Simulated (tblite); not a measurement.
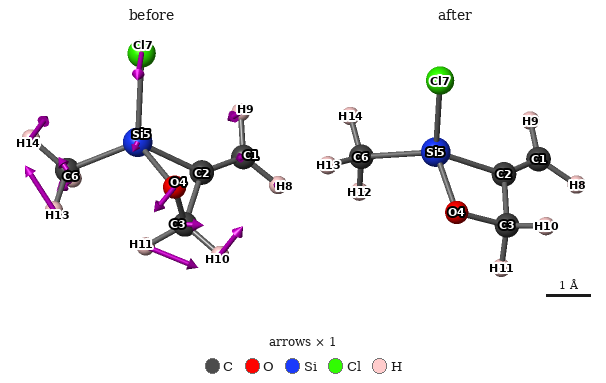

The structure of C₄H₇ClOSi before (left) and after (right) a relaxation, at one scale. The purple arrows give the displacements, at their true length.

A ball-and-stick model, seen at a tilt.

Method: GFN2-xTB geometry optimisation, gas phase (tblite). 

Summarise the run.

H11 moves most after the best rigid fit: 1.30 Å. By element the largest moves are H 1.30 Å, Cl 1.02 Å, O 0.77 Å, C 0.45 Å, Si 0.26 Å. Among the contacts that change: Si5–Cl7 2.077 → 2.017 Å, C2–Si5 1.836 → 1.894 Å, Si5–C6 1.849 → 1.893 Å, C6–H12 1.119 → 1.085 Å. Bond angles that change, for instance: C2–C3–O4 89.2° → 99.0°, C3–O4–Si5 88.6° → 97.5°, C1–C2–C3 138.7° → 130.7°. Among other motions, torsion angles change about Si5–C6 by about 60°, C3–O4 by about 45°, C2–C3 by about 40°. Over 124 geometry steps the energy falls by 1.370 eV. Cost: 1.5 s on 1 thread of Arm Neoverse N1, on a shared host.
